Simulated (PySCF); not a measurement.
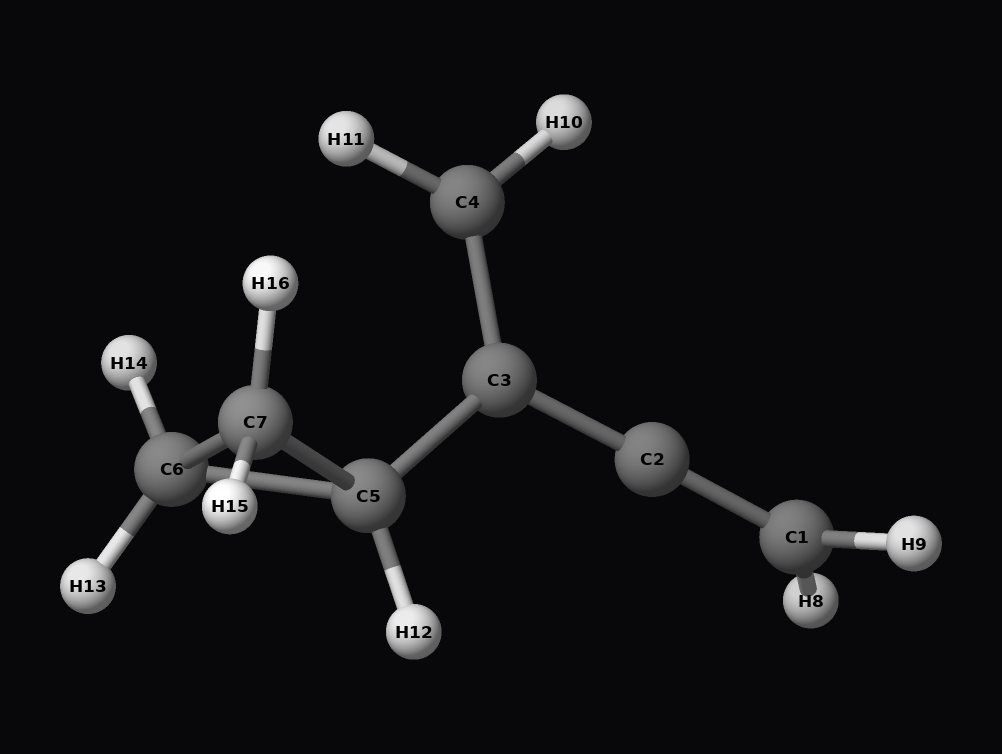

State: neutral, doublet. The geometry was computed by an optimisation with GFN2-xTB. No frequency run is at hand to confirm it as a minimum. Method: UKS B3LYP, pcH-1 on C H, non-relativistic (PySCF 2.14.0).

Give the isotropic hyperfine couplings (Fermi-contact term alone) of C1, C2, C3, C4, C5, C6, C7, H8, H9, H10, H11, H12, H13, H14, H15, H16.

| atom | isotope | a_iso (MHz) |
| --- | --- | --- |
| C1 | 13C | −40.2 |
| C2 | 13C | 51.5 |
| C3 | 13C | −49.9 |
| C4 | 13C | 60.1 |
| C5 | 13C | 8.4 |
| C6 | 13C | −6.2 |
| C7 | 13C | −6.1 |
| H8 | 1H | 111.9 |
| H9 | 1H | 112.0 |
| H10 | 1H | −42.5 |
| H11 | 1H | −43.6 |
| H12 | 1H | −1.4 |
| H13 | 1H | −0.4 |
| H14 | 1H | 2.3 |
| H15 | 1H | −0.4 |
| H16 | 1H | 2.3 |

The PySCF run behind this (16 atoms in its input) took 65 s of wall time on one thread of Arm Neoverse V1, with a peak memory of 0.97 GiB. The host was shared, so the time is rough.
